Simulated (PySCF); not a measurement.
C3H9In···CO

```yaml
atoms:
  - { symbol: In, position_ang: [-0.0183, -0.0028, -0.3257] }
  - { symbol: C, position_ang: [0.0920, -0.0344, 2.3733] }
  - { symbol: O, position_ang: [0.1330, -0.0472, 3.4977] }
  - { symbol: C, position_ang: [2.1538, -0.0226, -0.5110] }
  - { symbol: H, position_ang: [2.4313, -0.0068, -1.5770] }
  - { symbol: H, position_ang: [2.5893, -0.9293, -0.0651] }
  - { symbol: H, position_ang: [2.6040, 0.8613, -0.0351] }
  - { symbol: C, position_ang: [-1.0855, 1.8972, -0.3637] }
  - { symbol: H, position_ang: [-1.1738, 2.2458, -1.4051] }
  - { symbol: H, position_ang: [-0.5476, 2.6731, 0.2015] }
  - { symbol: H, position_ang: [-2.1022, 1.7983, 0.0448] }
  - { symbol: C, position_ang: [-1.1295, -1.8748, -0.4235] }
  - { symbol: H, position_ang: [-2.1439, -1.7636, -0.0124] }
  - { symbol: H, position_ang: [-0.6110, -2.6792, 0.1197] }
  - { symbol: H, position_ang: [-1.2243, -2.1910, -1.4745] }
```

Geometry: PBE0-D3(BJ)/def2-SVP; core potentials replace the inner electrons of In.

Theory: PySCF 2.14.0, PBE0/def2-SVPD, SCF density, gas phase, scalar-relativistic core potentials on the heavy atoms.

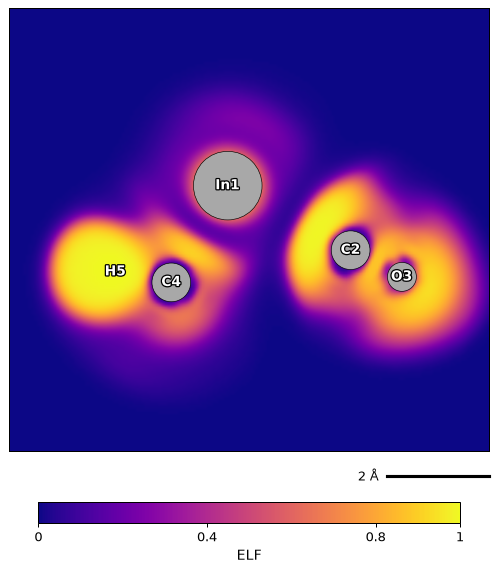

Figure 1. Electron localisation function on the plane of atoms In1, C4 and H5. Grey discs cover the atomic cores.

What do the fields say about this system?

- The plane passes through In, C, O and H nuclei.
- C2···In1 (2.70 Å): the ELF dips to about 0.05 between them.
- C–O (1.13 Å): the ELF peaks at about 0.85 between the atoms; a short, multiple covalent bond.
- C–In (2.18 Å): the ELF peaks at about 0.90 in the valence shell of C, 0.7 Å from its nucleus, and drops to about 0.15 between the two atoms.
- C–H (1.10 Å): the ELF climbs to about 1 towards the hydrogen, as it does in any bond to H: a covalent bond by its length.
- The ELF also peaks beside O3, away from the bonds: lone-pair regions.

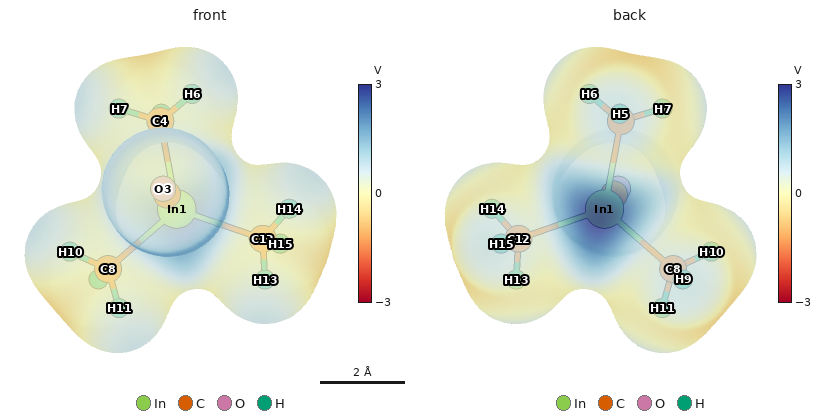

Figure 2. The molecular electrostatic potential painted on the density surface at 0.004 e/bohr³, seen from the front and from behind; red is negative and blue positive.

Describe the electrostatic potential map.

The most negative region (about −0.6 V) lies over C4, C8 and C12, the most positive (about +2.7 V) over In1.

Time and hardware: the TDDFT PBE0/def2-SVPD run behind this (15 atoms in its input) took 3.3 min of wall time on one thread of Arm Neoverse V2, with a peak memory of 1 GiB. The host was shared with other jobs, which can slow a run.
